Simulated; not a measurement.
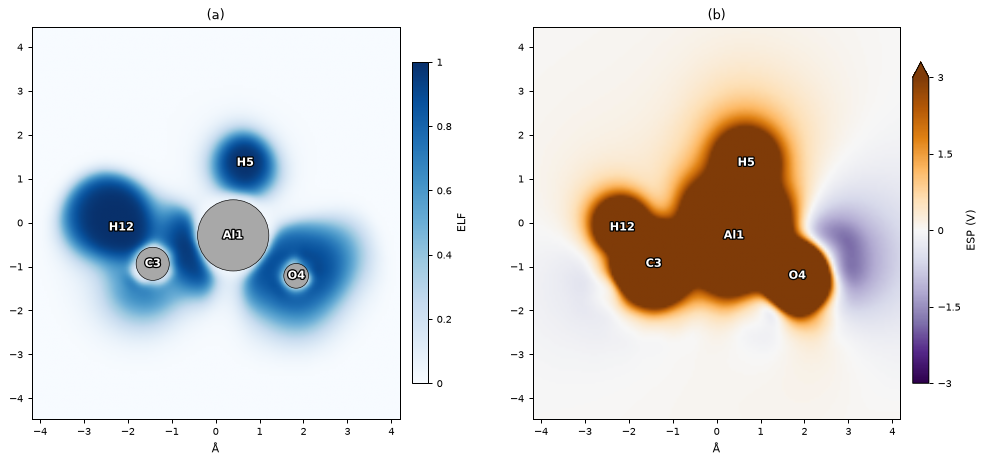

*C$_{2}$H$_{11}$AlOSi. (a) ELF; (b) electrostatic potential on the plane of atoms Al1, C3 and H12. Grey discs cover the atomic cores in the ELF map.*

A transition-state structure; geometry: PBE0-D4/def2-TZVP.

These are results of RKS PBE0-D4/def2-TZVPP, not measurements.

Input file:

```
crystal:
  periodic: [false, false, false]
  atoms:
    - {symbol: Al, position_ang: [-0.245843, 0.592065, -0.287265]}
    - {symbol: C, position_ang: [1.696911, 0.769197, 0.473377]}
    - {symbol: C, position_ang: [-0.287425, -0.189554, -2.066734]}
    - {symbol: O, position_ang: [-1.079172, 1.973631, 0.265985]}
    - {symbol: H, position_ang: [0.609674, -0.192639, 0.918997]}
    - {symbol: Si, position_ang: [-0.779834, -1.409080, 1.377498]}
    - {symbol: H, position_ang: [1.998393, 0.836847, 1.519701]}
    - {symbol: H, position_ang: [1.722223, 1.803351, 0.094886]}
    - {symbol: H, position_ang: [2.414579, 0.164126, -0.080589]}
    - {symbol: H, position_ang: [0.121909, 0.508237, -2.804374]}
    - {symbol: H, position_ang: [-1.306455, -0.434046, -2.378630]}
    - {symbol: H, position_ang: [0.302821, -1.108542, -2.113118]}
    - {symbol: H, position_ang: [-2.020163, 2.103455, 0.172106]}
    - {symbol: H, position_ang: [-0.658621, -1.265548, 2.855705]}
    - {symbol: H, position_ang: [-2.241936, -1.404957, 1.059760]}
    - {symbol: H, position_ang: [-0.246861, -2.746345, 0.992695]}
basis:
  gaussian: {orbitals: def2-TZVPP}
hamiltonian: {xc: pbe0, dispersion: d4}
output: {orbitals: {seedname: orbitals}}
```

Command:

```sh
dft run in.yaml --threads 8 --pin off --events-out ev --progress --plain --max-ram 19148MiB
```

Describe what can be read from this map.

Answer.
- The plane passes through Al, C, O and H nuclei.
- Al–O (1.71 Å): the ELF peaks at about 0.85 in the valence shell of O, 0.6 Å from its nucleus, and is about 0.45 at the midpoint.
- C–Al (1.94 Å): the ELF peaks at about 0.95 between the atoms; a shared but strongly polarised pair.
- C–H (1.09 Å): the ELF climbs to about 1 towards the hydrogen, as it does in any bond to H; a covalent bond by its length.
- The ELF also peaks beside O4, away from the bonds: lone-pair regions.
- Outside the dense part of the molecule the potential is most negative (−1.8 V) near O4.

Time and hardware: the PBE0-D4/def2-TZVPP run behind this (16 atoms in its input) needed 2.6 s (wall time) on 8 threads of Arm Neoverse V2. The host was shared, so the time is rough. The program was a development build.
